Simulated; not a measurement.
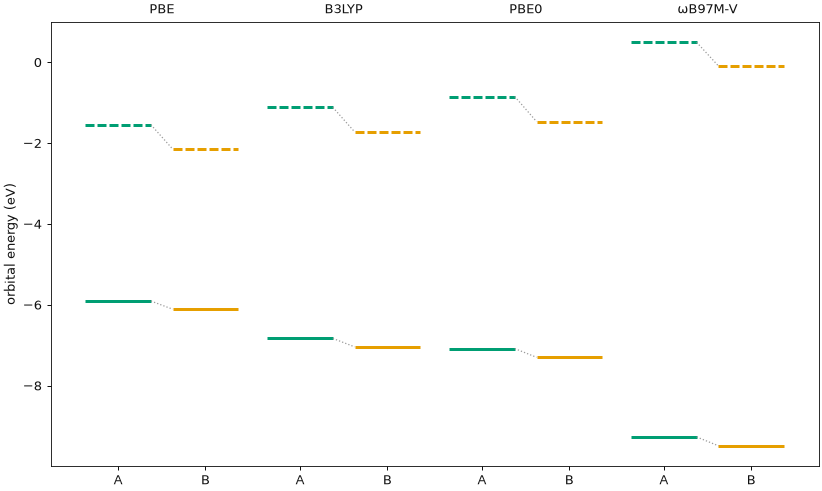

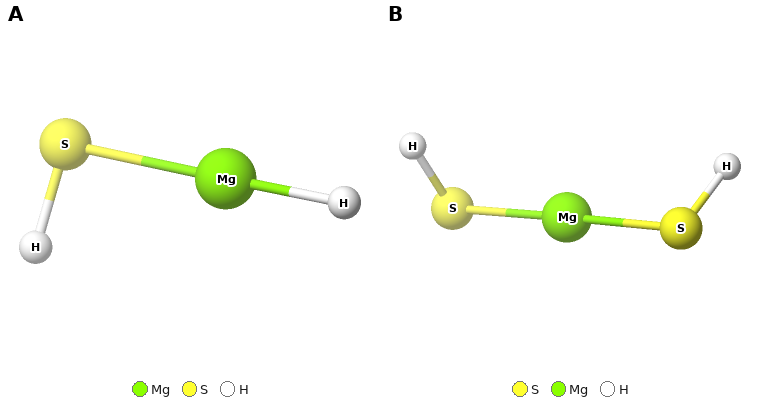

One change: A, MgH₂S (SMILES [MgH][SH]), becomes B, MgH₂S₂ (SMILES [SH][Mg][SH]). H on Mg is replaced by SH. HOMO (solid) and LUMO (dashed) computed in def2-TZVPP at PBE0-D4/def2-TZVP geometries, both minima by their frequencies, gas phase. Empty levels above zero depend strongly on the basis.

### What does the change do to HOMO and LUMO?

PBE: the HOMO falls by 0.20 eV, the LUMO falls by 0.61 eV, and the separation goes from 4.36 to 3.96 eV. B3LYP: the HOMO falls by 0.21 eV, the LUMO falls by 0.61 eV, and the separation goes from 5.72 to 5.32 eV. PBE0: the HOMO falls by 0.22 eV, the LUMO falls by 0.62 eV, and the separation goes from 6.24 to 5.83 eV. ωB97M-V: the HOMO falls by 0.22 eV, the LUMO falls by 0.59 eV, and the separation goes from 9.76 to 9.40 eV.

### Do the functionals agree on the effect?

They agree on the direction for both levels; the HOMO shift lies between −0.22 and −0.20 eV and the LUMO shift between −0.62 and −0.59 eV, while the separations themselves differ by up to 5.4 eV between functionals.
